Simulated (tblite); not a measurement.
# Run report: GeSiNH5F2, geometry relaxation

- system: GeSiNH5F2, SMILES F[SiH](F)[NH][GeH3]
- method: GFN2-xTB geometry optimisation, gas phase (tblite 0.8.0)

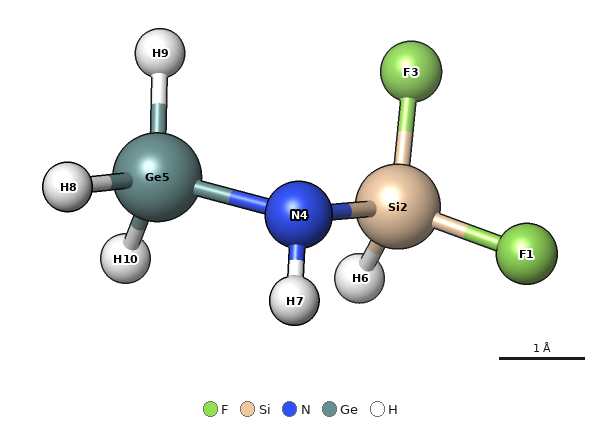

Fig. 1: The structure as given in the input (ball-and-stick view, seen at a tilt; atoms are numbered from 1 in the order of the input). Sticks mark near contacts.

**Input**
```
{"job": {"xc": "GFN2-xTB", "basis": "xTB", "kind": "relax"}, "charge": 0, "multiplicity": 1}
F      2.626500    -0.388800     1.072200
Si     1.436800    -0.091400    -0.109600
F      1.839900     1.309700    -0.938000
N     -0.152900     0.103300     0.685100
Ge    -1.430900     0.242600    -0.650400
H      1.396500    -1.232700    -1.036200
H     -0.348000    -0.795900     1.191300
H     -2.831700     0.366300    -0.017000
H     -1.140500     1.506200    -1.506600
H     -1.386800    -1.014600    -1.558800
```

The first line tells a small driver script what to run in tblite; the rest is the geometry in Å.

Run on 1 CPU thread, shared host.

Launch command:
```bash
OMP_NUM_THREADS=1 python <driver script> task.json out
```

**Output**
```
step      E/eV     max force
  0    -509.43768    2.444
  1    -509.67388    1.702
  2    -509.83642    1.973
  3    -509.88526    0.667
  4    -509.91574    0.553
  5    -509.94502    0.809
  6    -509.96674    0.687
  7    -509.99346    0.520
  8    -510.01810    0.491
  9    -510.04450    0.454
 10    -510.06006    0.473
 11    -510.07107    0.304
 12    -510.07845    0.254
 13    -510.08495    0.351
 14    -510.09500    0.348
 15    -510.10649    0.423
 16    -510.11538    0.308
 17    -510.11546    0.483
 18    -510.11905    0.089
 19    -510.11965    0.088
 20    -510.12341    0.172
 21    -510.12509    0.169
 22    -510.12734    0.136
 23    -510.12867    0.137
 24    -510.13083    0.198
 25    -510.13371    0.270
 26    -510.13671    0.226
 27    -510.13819    0.091
 28    -510.13868    0.048
 29    -510.13904    0.073
 30    -510.13973    0.130
 31    -510.14068    0.150
 32    -510.14151    0.098
 33    -510.14191    0.040
 34    -510.14209    0.046
 35    -510.14228    0.058
 36    -510.14257    0.077
 37    -510.14283    0.062
 38    -510.14300    0.038
 39    -510.14300    0.038
 40    -510.14305    0.028
 41    -510.14316    0.033
 42    -510.14324    0.033
 43    -510.14332    0.029
 44    -510.14337    0.021
 45    -510.14340    0.018
 46    -510.14343    0.016
 47    -510.14345    0.020
 48    -510.14349    0.021
 49    -510.14353    0.019
 50    -510.14357    0.019
 51    -510.14360    0.015
 52    -510.14362    0.018
 53    -510.14365    0.019
 54    -510.14368    0.020
 55    -510.14373    0.018
 56    -510.14378    0.022
 57    -510.14385    0.026
 58    -510.14396    0.043
 59    -510.14409    0.049
 60    -510.14422    0.036
 61    -510.14433    0.032
 62    -510.14446    0.046
 63    -510.14466    0.059
 64    -510.14495    0.079
 65    -510.14522    0.067
 66    -510.14539    0.032
 67    -510.14549    0.027
 68    -510.14559    0.041
 69    -510.14571    0.055
 70    -510.14582    0.041
 71    -510.14588    0.017
 72    -510.14590    0.012
 73    -510.14591    0.016
 74    -510.14594    0.020
 75    -510.14595    0.015
 76    -510.14596    0.008
 77    -510.14597    0.006
 78    -510.14598    0.008
 79    -510.14598    0.010
 80    -510.14599    0.008
 81    -510.14600    0.006
 82    -510.14601    0.006
 83    -510.14601    0.007
 84    -510.14601    0.006
 85    -510.14602    0.005
 86    -510.14602    0.005
 87    -510.14603    0.009
 88    -510.14603    0.009
 89    -510.14604    0.004
```

**Trajectory as extended XYZ (Å, eV, eV/Å), 10 of the 12 frames kept, from step=0 to step=89**
```
10
Properties=species:S:1:pos:R:3:forces:R:3 step=0 energy=-509.43768
F     2.6265   -0.3888    1.0722   -1.7090   0.5490  -1.6580
Si    1.4368   -0.0914   -0.1096    0.6110   0.7200   0.8380
F     1.8399    1.3097   -0.9380   -0.5090  -1.8450   1.2220
N    -0.1529    0.1033    0.6851    1.0770  -1.3680  -0.4890
Ge   -1.4309    0.2426   -0.6504   -0.5600   0.4990  -0.5470
H     1.3965   -1.2327   -1.0362    0.4410   0.5110   0.2460
H    -0.3480   -0.7959    1.1913    0.2660   1.2510  -0.2470
H    -2.8317    0.3663   -0.0170    0.5350  -0.0950  -0.1020
H    -1.1405    1.5062   -1.5066   -0.0950  -0.6450   0.4600
H    -1.3868   -1.0146   -1.5588   -0.0580   0.4230   0.2770
10
Properties=species:S:1:pos:R:3:forces:R:3 step=8 energy=-510.01810
F     2.5152   -0.3104    1.0100   -0.0160  -0.0650   0.2190
Si    1.4086   -0.1615   -0.1193    0.1010  -0.1570  -0.3100
F     1.8042    1.2103   -0.8118   -0.0300   0.1240  -0.0980
N    -0.1576    0.0282    0.5492    0.4440  -0.1240   0.1700
Ge   -1.4684    0.2545   -0.6839   -0.0490   0.0230  -0.0580
H     1.5600   -1.2311   -1.0905    0.1390   0.1130   0.0940
H    -0.3302   -0.6555    1.2692   -0.1880   0.1040   0.1790
H    -2.7588    0.3532    0.0155   -0.3030   0.0360   0.2270
H    -1.1349    1.4614   -1.4577    0.0470   0.2050  -0.0920
H    -1.4293   -0.9444   -1.5487   -0.1460  -0.2590  -0.3320
10
Properties=species:S:1:pos:R:3:forces:R:3 step=16 energy=-510.11538
F     2.4539   -0.3315    1.0939    0.0390   0.0260   0.0820
Si    1.4609   -0.2058   -0.1435   -0.0520   0.0180  -0.0080
F     1.7714    1.1977   -0.8305    0.0840   0.0360   0.0080
N    -0.1327   -0.0958    0.4585    0.1030   0.0110   0.0220
Ge   -1.4918    0.2243   -0.6922   -0.2260   0.0620  -0.2000
H     1.7699   -1.2143   -1.1228    0.0430  -0.0810  -0.0140
H    -0.3434   -0.4775    1.3623    0.0630  -0.0700   0.0830
H    -2.7546    0.3574    0.0991    0.0480  -0.0220   0.0180
H    -1.1464    1.4723   -1.4307   -0.0400   0.0020   0.0030
H    -1.5783   -0.9221   -1.6620   -0.0600   0.0190   0.0060
10
Properties=species:S:1:pos:R:3:forces:R:3 step=32 energy=-510.14151
F     2.4078   -0.2797    1.1739   -0.0240  -0.0180  -0.0090
Si    1.5128   -0.2143   -0.1462   -0.0340   0.0820   0.0420
F     1.9075    1.1788   -0.8143   -0.0080  -0.0110  -0.0140
N    -0.1200   -0.1379    0.3520    0.0070   0.0130  -0.0070
Ge   -1.5521    0.2263   -0.7155    0.0360   0.0240   0.0550
H     1.8982   -1.2556   -1.0612    0.0350  -0.0550  -0.0260
H    -0.3122   -0.4632    1.2848   -0.0040  -0.0240   0.0060
H    -2.7348    0.3401    0.1933    0.0250  -0.0070  -0.0150
H    -1.2592    1.4992   -1.4336   -0.0220   0.0090  -0.0190
H    -1.7391   -0.8891   -1.7012   -0.0100  -0.0140  -0.0140
10
Properties=species:S:1:pos:R:3:forces:R:3 step=40 energy=-510.14305
F     2.4031   -0.2812    1.1795   -0.0070   0.0030   0.0000
Si    1.5151   -0.2052   -0.1444   -0.0050  -0.0160   0.0000
F     1.9221    1.1770   -0.8255   -0.0250  -0.0110   0.0050
N    -0.1167   -0.1158    0.3549    0.0090   0.0210  -0.0070
Ge   -1.5498    0.2337   -0.7151    0.0010  -0.0040   0.0090
H     1.9011   -1.2626   -1.0463    0.0170   0.0010   0.0030
H    -0.3174   -0.4949    1.2663    0.0130  -0.0040  -0.0070
H    -2.7267    0.3374    0.1992   -0.0100   0.0040   0.0050
H    -1.2809    1.5066   -1.4429    0.0040  -0.0050  -0.0030
H    -1.7410   -0.8904   -1.6938    0.0030   0.0110  -0.0030
10
Properties=species:S:1:pos:R:3:forces:R:3 step=48 energy=-510.14349
F     2.4001   -0.2810    1.1812   -0.0050   0.0030  -0.0110
Si    1.5151   -0.2087   -0.1454   -0.0050   0.0040   0.0010
F     1.9117    1.1757   -0.8282   -0.0070  -0.0150  -0.0010
N    -0.1158   -0.1104    0.3563    0.0050  -0.0050  -0.0120
Ge   -1.5512    0.2354   -0.7131    0.0170  -0.0030   0.0070
H     1.9115   -1.2656   -1.0448    0.0010   0.0130   0.0170
H    -0.3136   -0.4992    1.2642   -0.0030  -0.0070  -0.0050
H    -2.7292    0.3395    0.2004   -0.0010   0.0030   0.0010
H    -1.2795    1.5054   -1.4439    0.0000   0.0060   0.0010
H    -1.7403   -0.8865   -1.6946   -0.0020   0.0000   0.0020
10
Properties=species:S:1:pos:R:3:forces:R:3 step=56 energy=-510.14378
F     2.3992   -0.2746    1.1822   -0.0020   0.0180  -0.0010
Si    1.5139   -0.2088   -0.1443    0.0110  -0.0030  -0.0060
F     1.8982    1.1718   -0.8408    0.0000   0.0000   0.0060
N    -0.1171   -0.1148    0.3553    0.0150  -0.0010   0.0060
Ge   -1.5501    0.2396   -0.7126    0.0080  -0.0100   0.0030
H     1.9248   -1.2668   -1.0343   -0.0050  -0.0080  -0.0020
H    -0.3150   -0.5144    1.2583   -0.0110  -0.0080   0.0010
H    -2.7267    0.3457    0.2004   -0.0170   0.0040   0.0140
H    -1.2766    1.5095   -1.4405    0.0080   0.0140  -0.0070
H    -1.7417   -0.8825   -1.6916   -0.0070  -0.0060  -0.0150
10
Properties=species:S:1:pos:R:3:forces:R:3 step=72 energy=-510.14590
F     2.4095   -0.1385    1.1847   -0.0030  -0.0020   0.0040
Si    1.5153   -0.2148   -0.1349    0.0070   0.0020  -0.0010
F     1.8154    1.1409   -0.9150   -0.0040   0.0030  -0.0060
N    -0.1215   -0.1671    0.3533    0.0050  -0.0020  -0.0010
Ge   -1.5437    0.2608   -0.7066   -0.0010  -0.0090  -0.0010
H     1.9859   -1.3052   -0.9541    0.0000  -0.0010   0.0000
H    -0.3327   -0.6626    1.2048   -0.0050   0.0100  -0.0040
H    -2.7127    0.3933    0.2160    0.0000  -0.0020  -0.0020
H    -1.2202    1.5332   -1.4094    0.0060  -0.0040   0.0100
H    -1.7864   -0.8354   -1.7068   -0.0030   0.0060   0.0010
10
Properties=species:S:1:pos:R:3:forces:R:3 step=80 energy=-510.14599
F     2.4082   -0.1359    1.1857   -0.0030   0.0020  -0.0040
Si    1.5161   -0.2142   -0.1353    0.0010  -0.0010   0.0020
F     1.8127    1.1407   -0.9187   -0.0010  -0.0050   0.0010
N    -0.1211   -0.1693    0.3517   -0.0010  -0.0060   0.0030
Ge   -1.5438    0.2592   -0.7069    0.0000   0.0060   0.0050
H     1.9876   -1.3064   -0.9518    0.0020   0.0020   0.0000
H    -0.3329   -0.6611    1.2052    0.0010   0.0050  -0.0030
H    -2.7126    0.3918    0.2162    0.0030  -0.0010  -0.0030
H    -1.2146    1.5327   -1.4045   -0.0030  -0.0010   0.0020
H    -1.7906   -0.8328   -1.7096    0.0010  -0.0020  -0.0030
10
Properties=species:S:1:pos:R:3:forces:R:3 step=89 energy=-510.14604
F     2.4066   -0.1247    1.1859    0.0010   0.0000   0.0000
Si    1.5160   -0.2166   -0.1350    0.0000   0.0000   0.0010
F     1.8052    1.1355   -0.9259    0.0000   0.0010  -0.0010
N    -0.1218   -0.1776    0.3498   -0.0010   0.0010   0.0010
Ge   -1.5432    0.2608   -0.7062   -0.0010   0.0030   0.0030
H     1.9955   -1.3089   -0.9465   -0.0010  -0.0020   0.0010
H    -0.3339   -0.6661    1.2048    0.0010   0.0010  -0.0020
H    -2.7118    0.3933    0.2172    0.0030  -0.0010  -0.0020
H    -1.2106    1.5358   -1.3992   -0.0030   0.0000   0.0020
H    -1.7931   -0.8269   -1.7128    0.0010  -0.0020  -0.0030
```

**Key numbers**

- outcome: converged
- total energy: −510.1460 eV
- peak memory: 0.18 GiB

Time and hardware: the GFN2-xTB geometry optimisation behind this (10 atoms in its input) took 0.36 s of wall time on one thread of Arm Neoverse V2. The machine was shared, so the time is rough.
